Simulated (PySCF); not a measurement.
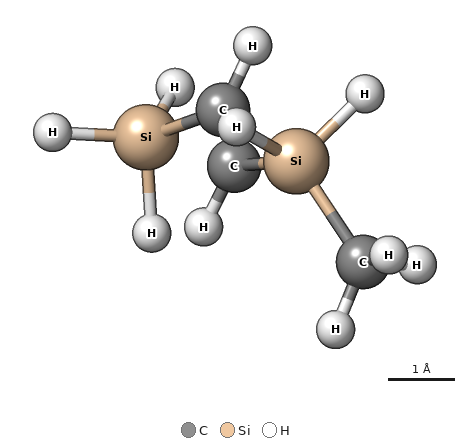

Fig. 1: The structure as given in the input (ball-and-stick view, seen at a tilt). Bond lengths as drawn: C–C 1.32 Å, C–H 1.08 to 1.11 Å, C–Si 1.87 to 1.93 Å and H–Si 1.48 to 1.54 Å.

NMR shielding calculation of C$_{3}$H$_{10}$Si$_{2}$

The run: NMR shielding calculation of C$_{3}$H$_{10}$Si$_{2}$. Method and program: GIAO PBE0/pcSseg-1 NMR shielding, non-relativistic, gas phase (PySCF 2.14.0).

The geometry comes from this level: GFN2-xTB, MD frame at 250 fs, 300 K. It belongs to a series of runs on one base structure; here: MD frame at 250 fs, 300 K. Figures and captions count atoms from 1; the log counts them from 0 in places.

## Input file
```
{"job": {"kind": "nmr", "xc": "PBE0", "basis": "pcSseg-1", "pop": false}, "charge": 0, "multiplicity": 1}
C     -3.034500     0.128000    -0.768200
Si    -1.827700     0.270600     0.656700
C      0.020200     0.208300     0.103800
C      1.090500    -0.431000     0.536800
Si     2.792700    -0.066300    -0.212600
H     -3.046700     0.814700    -1.642200
H     -2.952400    -0.888200    -1.197000
H     -4.026100     0.286300    -0.350600
H     -2.056300     1.391800     1.685200
H     -2.014600    -1.025500     1.361400
H      0.292100     0.751300    -0.788300
H      0.988000    -1.074800     1.398700
H      3.295900     1.265200     0.219900
H      3.634300    -1.269300    -0.021100
H      2.626700     0.199000    -1.667500
```

The first line tells a small driver script what to run in PySCF; the rest is the geometry in Å.

Run on 1 CPU thread, shared host.

Launch command:
```bash
OMP_NUM_THREADS=1 python <driver script> task.json out
```

## Output
```
coarse grid: 12712 points
cycle   1  E = -698.7696515407  dE =  3.634e-02  |g| = 4.123e-01  |ddm| = 3.316e+00
cycle   2  E = -698.7564225452  dE =  1.323e-02  |g| = 4.622e-01  |ddm| = 7.669e-01
cycle   3  E = -698.8141107526  dE = -5.769e-02  |g| = 2.529e-02  |ddm| = 4.510e-01
cycle   4  E = -698.8142800094  dE = -1.693e-04  |g| = 1.134e-02  |ddm| = 4.107e-02
cycle   5  E = -698.8143111576  dE = -3.115e-05  |g| = 4.253e-03  |ddm| = 1.501e-02
cycle   6  E = -698.8143157336  dE = -4.576e-06  |g| = 9.772e-04  |ddm| = 4.025e-03
final grid: 111200 points
cycle   7  E = -698.8433775035  dE = -1.454e-05  |g| = 6.270e-03  |ddm| = 1.825e-02
cycle   8  E = -698.8433720523  dE =  5.451e-06  |g| = 7.673e-03  |ddm| = 1.196e-02
cycle   9  E = -698.8433876772  dE = -1.562e-05  |g| = 8.844e-04  |ddm| = 6.765e-03
cycle  10  E = -698.8433878559  dE = -1.787e-07  |g| = 2.769e-04  |ddm| = 8.983e-04
cycle  11  E = -698.8433878757  dE = -1.985e-08  |g| = 2.920e-05  |ddm| = 2.548e-04
cycle  12  E = -698.8433878759  dE = -1.756e-10  |g| = 1.079e-05  |ddm| = 4.242e-05
```

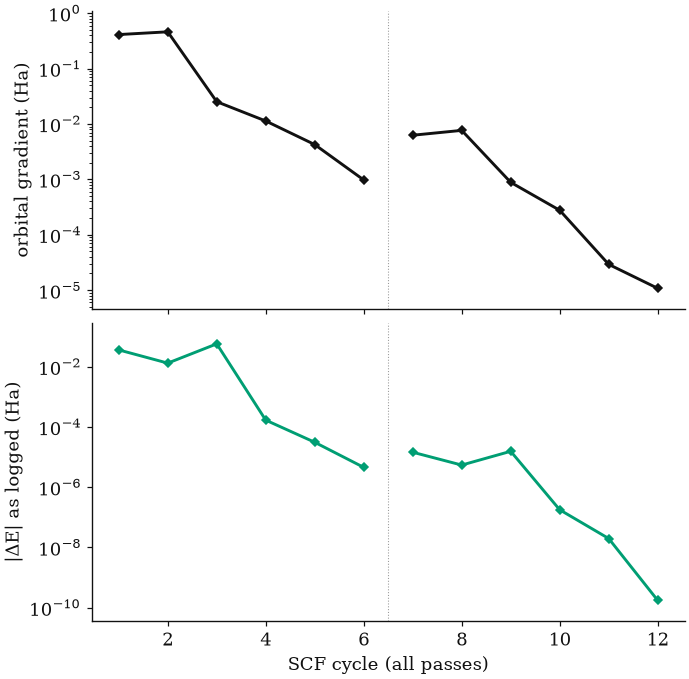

Fig. 2: Convergence of the self-consistent field: orbital gradient and size of the energy change against the SCF cycle. The dotted line marks the change from a coarse to the final integration grid. The first 6 cycles use a coarse grid, the final grid takes over at cycle 7, and the field converges after 12 cycles in all.

```
converged SCF energy = -698.8433878759

GIAO shielding tensors (ppm)
atom      isotropic    diamagn.    paramagn.     s11        s22        s33       span
  0 C      191.495     249.873     -58.377    188.011    190.470    196.005      7.993
  1 Si     397.326     880.679    -483.353    357.581    391.993    442.403     84.822
  2 C       27.356     262.207    -234.851    -94.270     14.204    162.133    256.402
  3 C       37.344     258.931    -221.588    -80.945     22.913    170.063    251.007
  4 Si     421.455     880.052    -458.597    363.029    412.509    488.828    125.799
  5 H       30.542      29.353       1.189     26.380     27.456     37.789     11.408
  6 H       30.692      29.762       0.931     26.088     28.402     37.588     11.500
  7 H       31.373      26.483       4.890     26.663     28.501     38.955     12.291
  8 H       26.267      28.144      -1.877     23.089     24.930     30.781      7.691
  9 H       27.057      30.287      -3.230     23.918     26.255     30.997      7.078
 10 H       25.008      36.486     -11.478     20.948     22.841     31.234     10.286
 11 H       25.099      33.492      -8.394     22.520     24.520     28.256      5.737
 12 H       26.953      28.430      -1.477     24.074     25.391     31.394      7.320
 13 H       27.032      28.262      -1.230     23.857     25.251     31.989      8.132
 14 H       27.332      29.733      -2.401     24.572     26.479     30.945      6.374
```

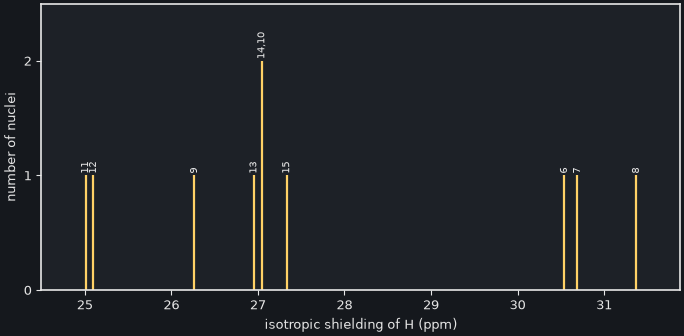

Fig. 3: Isotropic shieldings of the hydrogen nuclei in this fixed geometry, labelled by atom number; shielding grows to the right, so chemical shift grows to the left. The least shielded is H11 (25.0 ppm), the most shielded H8 (31.4 ppm).

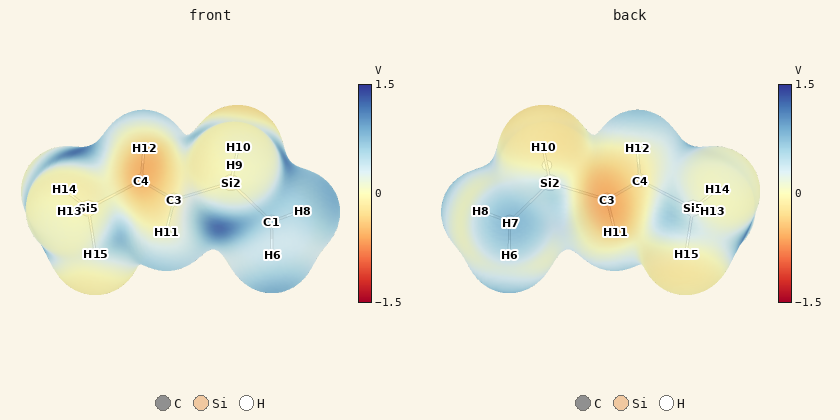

Fig. 4: The molecular electrostatic potential painted on the density surface at 0.002 e/bohr³, seen face on and from behind; the colour scale runs from red (negative) to blue (positive). A positive charge is drawn to the negative regions and a negative charge to the positive ones. Its dipole moment is 0.82 D.

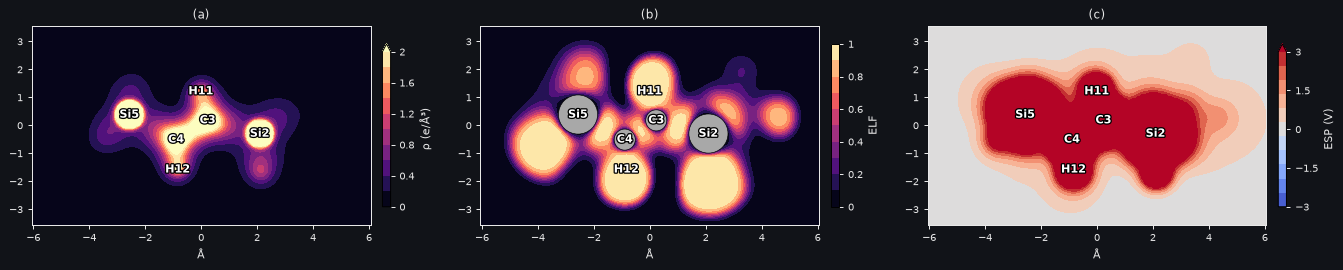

Fig. 5: (a) electron density; (b) electron localisation function; (c) electrostatic potential on the plane of atoms C3, C4 and Si5. Grey discs, where drawn, cover atomic cores. C–Si (1.90 Å): ρ is about 0.92 e/Å³ halfway; the ELF peaks at about 0.95 between the atoms (localised, shared-pair bonding). The potential has no marked negative region in this plane.

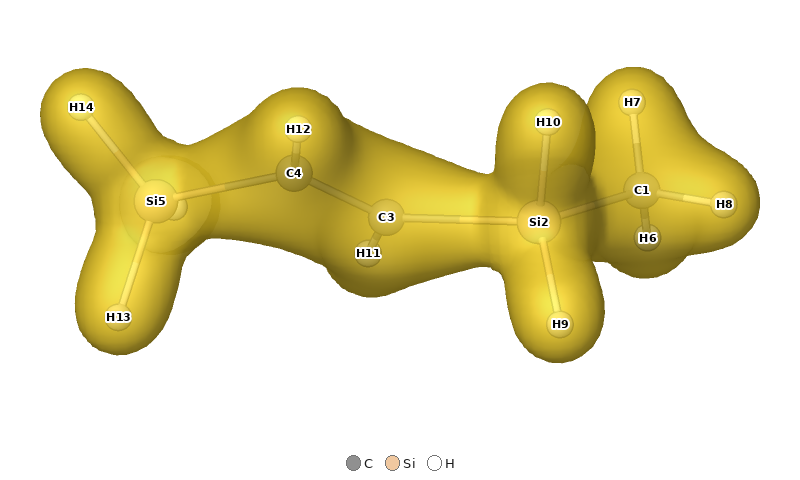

Fig. 6: Isosurface of the total electron density at 0.4 e/Å³ (yellow), seen from the side. At this value the surface is in one piece. On the grid the lowest density along these lines, outside the cores, is 2.3 e/Å³ (C–C, 1.32 Å), 0.8 e/Å³ (C–Si, 1.87 Å), 1.9 e/Å³ (C–H, 1.08 Å) and 0.72 e/Å³ (C–Si, 1.93 Å).

## Summary

- outcome: converged
- total energy: −698.843388 hartree
- HOMO: −7.76 eV
- LUMO: −0.83 eV
- dipole moment: 0.82 D
- isotropic shielding, C: 27.4 to 191.5 ppm
- isotropic shielding, Si: 397.3 to 421.5 ppm
- isotropic shielding, H: 25.0 to 31.4 ppm
- wall time: 46 s
- peak memory: 0.71 GiB

Hardware: one thread of Intel Xeon at 2.5 GHz. The machine was shared with other jobs.
